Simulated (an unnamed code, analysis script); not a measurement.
# Fixed-spin-moment curve of 1 ML Co on Ta(001), 1 substrate layer, part 2 of 2

Is 1 ML Co on Ta(001), 1 substrate layer magnetic, nearly magnetic or plainly paramagnetic? E(M) and M(B) tell.

unnamed code; PBE, PAW set soft_2.

So far. Step 7 (Total moment fixed at 2.56 μB): The energy is -78.0 meV from the state without spin, and the largest site carries 1.54 μB.

## (8) No field, tight threshold

Level of this step: unnamed-code DFT, collinear, uniform magnetic field on the spins; PBE, PAW default (unnamed code).

A field gives a second route to the same curve. A thousand tesla shift each spin by 58 meV, and the threshold is tightened so that small induced moments are resolved.

input.yaml

```yaml
crystal:
  lattice:
    - [3.30256, 0.0, 0.0]
    - [0.0, 3.30256, 0.0]
    - [0.0, 0.0, 15.314998]
  atoms:
    - { symbol: Ta, position: [0.0, 0.0, 0.457068] }
    - { symbol: Co, position: [0.5, 0.5, 0.542932], spin: 1.39 }
magnetization:
  spin_polarized: true
kpoints:
  mp_grid: { grid: [6, 6, 1] }
hamiltonian:
  xc: pbe
scf:
  occupations: { method: fermi_dirac, width: 0.1 }
  max_iter: 120
  convergence: { dr2_threshold: 1.0e-10 }
basis:
  ecutwfc: 420.0
```

Started as:

```sh
$ dft run input.yaml --threads 1 --pin off --max-ram 2048MiB --backend cpu --events-out ev --progress --plain --runs-dir out
```

Numbers of over 12 decimals in the logs are rounded to 6 here.

What it wrote:

```text
[...]
Crystal: 2 atoms, lattice volume = 167.039 Å³
Basis set: ecut = 420 eV, 3275 PW (Γ)
Bands: 20, of which v1, the nominal top of the filled ones, is band 15 counted from 1 (14 counted from 0)
Symmetry: 8 space group operations
[...]
k-points: 10 of 36
[...]
Starting moments: Σ|m| = 1.39 μB on 1 of 2 sites
[...]
SCF converged after 19 iterations
Magnetization: 1.9689 μB (15.9845 up, 14.0155 down)
Absolute magnetization: 2.0828 μB (∫|ρ↑−ρ↓|, with the PAW one-centre terms)
[...]
Per-site moments (μB) at R_I (Å): [(0.228985, 1.105523), (1.390194, 1.105523)]
Free energy (F): -15054.699803 eV
[...]
Internal energy: -15054.600387 eV  (E = F + TS)
E sigma→0 (E₀):  -15054.650095 eV
Entropy (-TS):   -0.099416 eV (-49.708 meV/atom)
Fermi energy:    -0.150177 eV
[...]
```

Elapsed: 11 s, on 1 thread of Arm Neoverse V2, shared host; peak memory 0.37 GiB.

The net moment is 1.97 μB a cell.

## (9) Field of 2000 T

Changes to input.yaml since step 8:

```diff
@@ -10,2 +10,3 @@
   spin_polarized: true
+  magnetic_field: 2000.0
 kpoints:
```

What it wrote:

```text
[...]
Crystal: 2 atoms, lattice volume = 167.039 Å³
Basis set: ecut = 420 eV, 3275 PW (Γ)
Bands: 20, of which v1, the nominal top of the filled ones, is band 15 counted from 1 (14 counted from 0)
Symmetry: 8 space group operations
[...]
k-points: 10 of 36
[...]
Starting moments: Σ|m| = 1.39 μB on 1 of 2 sites
[...]
SCF converged after 18 iterations
Magnetization: 2.3537 μB (16.1769 up, 13.8231 down)
Absolute magnetization: 2.4012 μB (∫|ρ↑−ρ↓|, with the PAW one-centre terms)
[...]
Per-site moments (μB) at R_I (Å): [(0.380248, 1.105523), (1.458408, 1.105523)]
Free energy (F): -15054.952099 eV
[...]
Internal energy: -15054.863148 eV  (E = F + TS)
E sigma→0 (E₀):  -15054.907623 eV
Entropy (-TS):   -0.088951 eV (-44.476 meV/atom)
Fermi energy:    -0.193406 eV
[...]
```

Run time: 8.8 s. Hardware: 1 thread; peak memory 0.36 GiB.

The net moment is 2.35 μB a cell.

The other 2 runs of this kind were made alike; their results stand in the table below.

## (10) Side runs that gave no result

| changed | outcome |
| --- | --- |
| scf.occupations | refused or stopped by the program |

## (11) Analysis

Energy less the state without spin against total moment:

| total moment (μB/cell) | energy less the state without spin (meV/cell) |
| --- | --- |
| 0.00 | 0 |
| 0.28 | -55.7 |
| 0.57 | -79.2 |
| 0.85 | -99.4 |
| 1.14 | -112 |
| 1.42 | -118 |
| 1.71 | -125 |
| 1.99 | -129 |
| 2.27 | -117 |
| 2.56 | -78.0 |

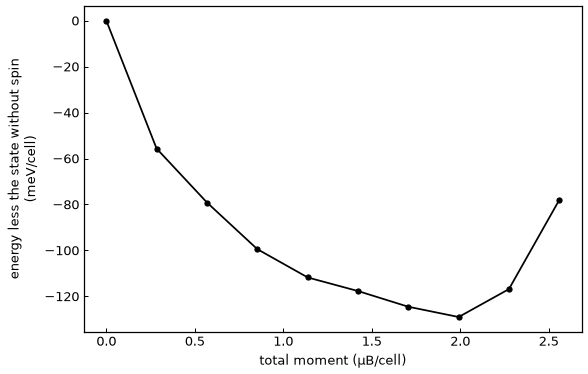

Energy less the state without spin against total moment.

The field that holds a moment is half the difference of the two Fermi levels over μB.

Table of field that holds the moment by total moment:

| total moment (μB/cell) | field that holds the moment (T) |
| --- | --- |
| 0.284 | -1430 |
| 0.569 | -1383 |
| 0.853 | -1021 |
| 1.138 | -491 |
| 1.422 | -326 |
| 1.706 | -461 |
| 1.991 | 77.6 |
| 2.275 | 1514 |
| 2.560 | 3113 |

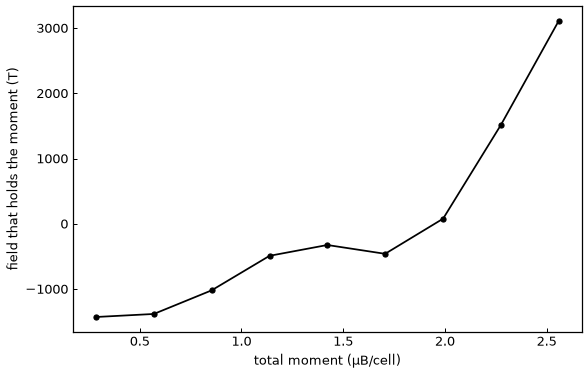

Field that holds the moment, plotted against total moment.

Site moments:

| total (μB) | Ta no. 1 (μB) | Co no. 2 (μB) |
| --- | --- | --- |
| 0.284 | -0.4537 | 1.094 |
| 0.569 | -0.3887 | 1.257 |
| 0.853 | -0.3054 | 1.383 |
| 1.138 | -0.1961 | 1.45 |
| 1.422 | -0.0608 | 1.45 |
| 1.706 | 0.0953 | 1.403 |
| 1.991 | 0.2393 | 1.391 |
| 2.275 | 0.3552 | 1.434 |
| 2.56 | 0.4339 | 1.543 |

Table of total moment by field:

| field (T) | total moment (μB/cell) |
| --- | --- |
| 0 | 1.97 |
| 500 | 2.09 |
| 1000 | 2.19 |
| 2000 | 2.35 |

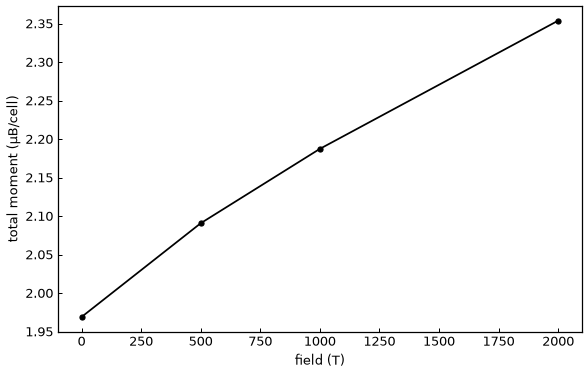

Total moment, plotted against field.

The curve does not join the state without spin smoothly (the slope dE/dM at the first moment does not lead to it, since local moments or a jump lie between), so that state is only the zero of energy, and no Stoner or Landau analysis is made.

## (12) Summary of results

```
state of the free run                              : ferromagnetic
net moment of the free run                         : 1.97 μB
energy of the free run from the state without spin : -129 meV a cell
lowest of the fixed moments tried                  : M = 1.991 μB, -129 meV
dM/dB between 0 and 500 T                          : 0.243 μB a cell per 1000 T
```

In words: At this level the system is magnetic: the free run keeps 1.39 μB on the largest site. No other order was typed. Among the fixed moments, E(M) falls 129 meV below the state without spin and is lowest near 1.991 μB on this grid. The field acts on spins alone. The 13 fixed-moment and field runs took 1.9 min of wall time, added up. The mesh is coarse for a state with partly filled levels, so small values and close rankings are not settled. Energies are free energies at a smearing of 0.1 eV, and with partly filled levels differences shift, at times strongly, as the smearing goes to zero. The cell was taken as built, with atoms unrelaxed.

[Logs and program files are shortened in this print: banners, set-up blocks, solver, clock and traceback lines can be left out without a mark of their own.]

[Logs are printed without paths, hosts, clocks, repeated set-up lines and the standing remarks that a program may print on its own settings, such as how far it seeks lower states.]

[Hosts, paths, dates, database ids (printed as entryN), source tags and the programs' standing remarks are cut or masked in the printed files.]
